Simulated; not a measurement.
# Calculations on CH12N2Si

### Relaxation

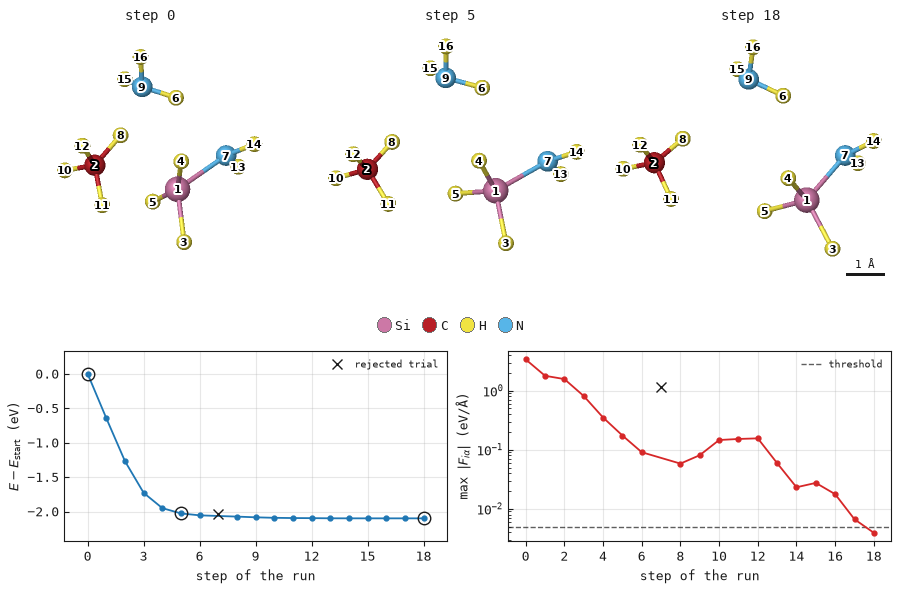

Frames of a relaxation of CH₁₂N₂Si (started from a transition state, displaced along its imaginary mode), marked on the history of the run. Style: ball-and-stick. Shown at a tilt.

Level of theory: RKS PBE0-D4/def2-TZVP. Settings: force threshold 0.005 eV/Å; at most 200 steps.

> What happens along the run?

The energy falls by 2.099 eV in 17 accepted moves (18 points after the start). The largest force component goes from 3.4 to 0.0039 eV/Å. The line search rejected the trial step at point 7 of the run, counted from 0. The atom that moves furthest after the best rigid fit is H3 (1.33 Å). Largest moves by element: H 1.33 Å, C 1.11 Å, Si 0.84 Å, N 0.53 Å. Some distances before and after: Si1–C2 2.314 → 4.230 Å, Si1–H8 2.085 → 3.681 Å, Si1–H11 2.168 → 3.743 Å, H8–N9 1.561 → 2.605 Å. Among the angles between lasting bonds that change: H4–Si1–H5 153.7° → 111.5°, H8–C2–H11 132.3° → 109.8°, H4–Si1–N7 93.8° → 107.6°. Cost: 29 s on 8 threads of Arm Neoverse V2 (shared host). From step 0 to 5: H atoms move most (0.86 Å), energy −2.027 eV. From step 5 to 18: H3 moves most (0.75 Å), energy −0.072 eV.

### Relaxation

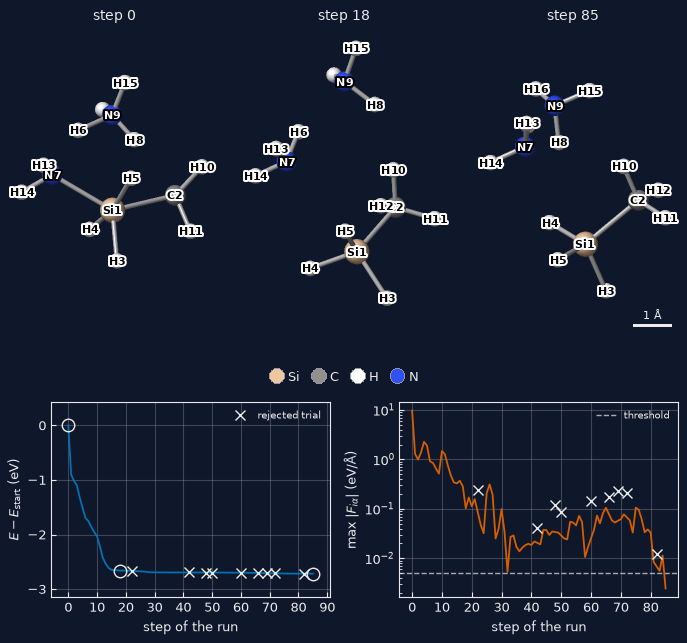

Frames of a relaxation of CH12N2Si (started from a transition state, displaced along its imaginary mode), marked on the history of the run. Style: ball-and-stick. Shown at a tilt.

All numbers below come from RKS PBE0-D4/def2-TZVP.

Input file:
```yaml
crystal:
  periodic: [false, false, false]
  atoms:
    - {symbol: Si, position_ang: [-0.511309, 0.161483, -0.992659]}
    - {symbol: C, position_ang: [1.328661, -0.486427, -0.957313]}
    - {symbol: H, position_ang: [-0.954436, 0.287292, -2.428825]}
    - {symbol: H, position_ang: [0.015895, 1.632577, -0.834200]}
    - {symbol: H, position_ang: [-1.021007, -1.308887, -0.771977]}
    - {symbol: H, position_ang: [-0.552578, 0.223356, 1.434080]}
    - {symbol: N, position_ang: [-1.728173, 0.619559, 0.354585]}
    - {symbol: H, position_ang: [0.846235, -0.282903, 0.839685]}
    - {symbol: N, position_ang: [0.523206, -0.155302, 1.651428]}
    - {symbol: H, position_ang: [1.576510, -1.519006, -0.640958]}
    - {symbol: H, position_ang: [1.340034, -0.511210, -2.045707]}
    - {symbol: H, position_ang: [2.174423, 0.171542, -0.674170]}
    - {symbol: H, position_ang: [-2.571291, 0.041610, 0.377008]}
    - {symbol: H, position_ang: [-2.022219, 1.599221, 0.345709]}
    - {symbol: H, position_ang: [0.500997, -1.020964, 2.184575]}
    - {symbol: H, position_ang: [1.054853, 0.548260, 2.158838]}
basis:
  gaussian: {orbitals: def2-TZVP}
hamiltonian: {xc: pbe0, dispersion: d4}
relax: {f_tol: 0.005, max_steps: 200}
```

Command:
```bash
dft run in.yaml --threads 8 --pin off --events-out ev --progress --plain --max-ram 19148MiB
```

Describe the path.

Answer. After 76 accepted moves (85 points after the start) the energy has fallen by 2.716 eV. Largest force component: 9.7 eV/Å at the start, 0.0025 eV/Å at the end. The line search rejected the trial steps at points 22, 42, 48, 50, 60, 66, 69, 72 and more of the run, counted from 0. H5 moves most after the best rigid fit: 2.37 Å. By element the largest moves are H 2.37 Å, Si 1.08 Å, N 1.00 Å, C 0.87 Å. Some distances before and after: Si1–N7 1.872 → 3.266 Å, H6–N9 1.161 → 2.190 Å, H6–N7 1.644 → 1.020 Å, H8–N9 0.883 → 1.014 Å. New bonds form, among them: H6–N7 (1.64 → 1.02 Å). Bonds break, among them: H6–N9 (1.16 → 2.19 Å), Si1–N7 (1.87 → 3.27 Å). Bond angles that change, for instance: H4–Si1–H5 166.1° → 109.4°, C2–Si1–H5 89.6° → 112.9°, C2–Si1–H4 89.6° → 111.9°. From step 0 to 18: H5 moves most (1.55 Å), energy −2.661 eV. From step 18 to 85: H4 moves most (1.71 Å), energy −0.056 eV.

### Reaction

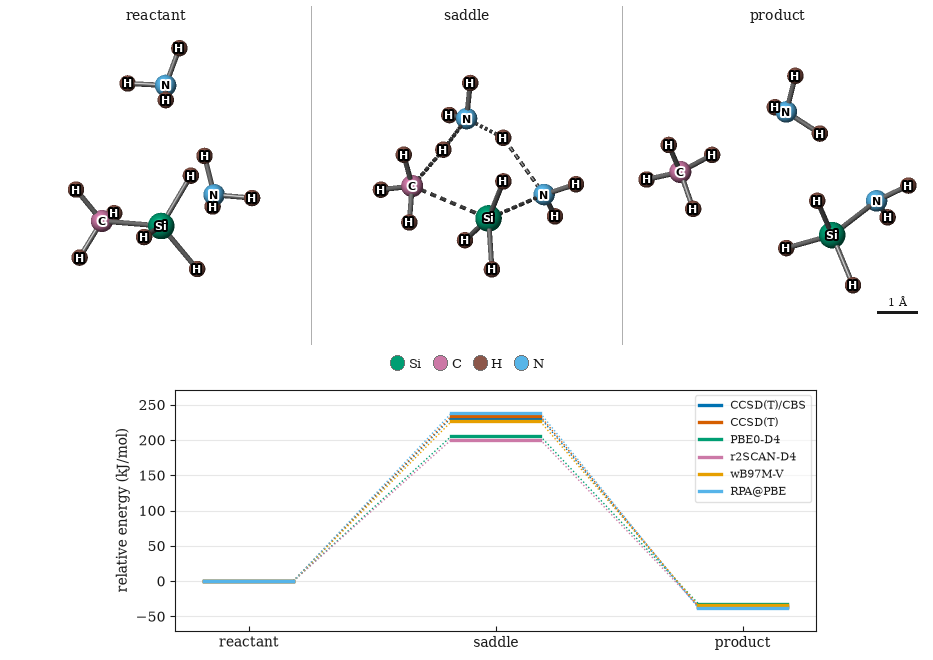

A reaction step of CH12N2Si, with its energy diagram. The picture is a ball-and-stick view, seen from a free direction. Dashed sticks mark bonds that form or break.

Stationary points at PBE0-D4/def2-TZVP, single-point energies with CCSD(T)/CBS, CCSD(T), PBE0-D4, r2SCAN-D4, wB97M-V, RPA@PBE (def2-TZVPP where no basis is named). The energies are electronic, without zero-point or thermal terms, and both ends are the relaxed geometries reached downhill from the saddle, with any fragments still in contact. CCSD(T)/CBS stands for a frozen-core estimate: MP2 correlation extrapolated from def2-TZVPP and def2-QZVPP, CCSD(T) minus MP2 from the smaller set.

### What happens, and what does it cost?

Counted by bonded pieces, the reactant holds CH₆Si + NH₃ + NH₃ and the product holds CH₄ + NH₃ + SiH₅N. From the reactant over the saddle to the product, bonds form: N–Si (3.27 → 1.80 → 1.74 Å), C–H (3.48 → 1.50 → 1.09 Å), H–N (2.19 → 1.06 → 1.02 Å). Bonds break: C–Si (1.87 → 2.13 → 4.23 Å), H–N (1.02 → 1.84 → 2.29 Å), H–N (1.01 → 1.22 → 2.61 Å). The saddle has one imaginary mode, 955i cm⁻¹. The end the product keeps a soft imaginary mode of 30i cm⁻¹, so it isn't quite a minimum. With CCSD(T)/CBS the barrier is 231.6 kJ/mol from the reactant and 268.8 kJ/mol from the product, and the product lies 37.1 kJ/mol below the reactant.

```csv
level,barrier from the reactant (kJ/mol),barrier from the product (kJ/mol),the product less the reactant (kJ/mol)
CCSD(T)/CBS,231.6,268.8,−37.1
CCSD(T),234.1,270.6,−36.5
PBE0-D4,205.4,237.3,−31.9
r2SCAN-D4,200.4,235.4,−35.0
wB97M-V,226.2,260.7,−34.5
RPA@PBE,238.1,275.9,−37.8
```

Against CCSD(T)/CBS, CCSD(T) comes closest on the barrier from the reactant (+2.5 kJ/mol) and r2SCAN-D4 misses most (−31.2 kJ/mol).
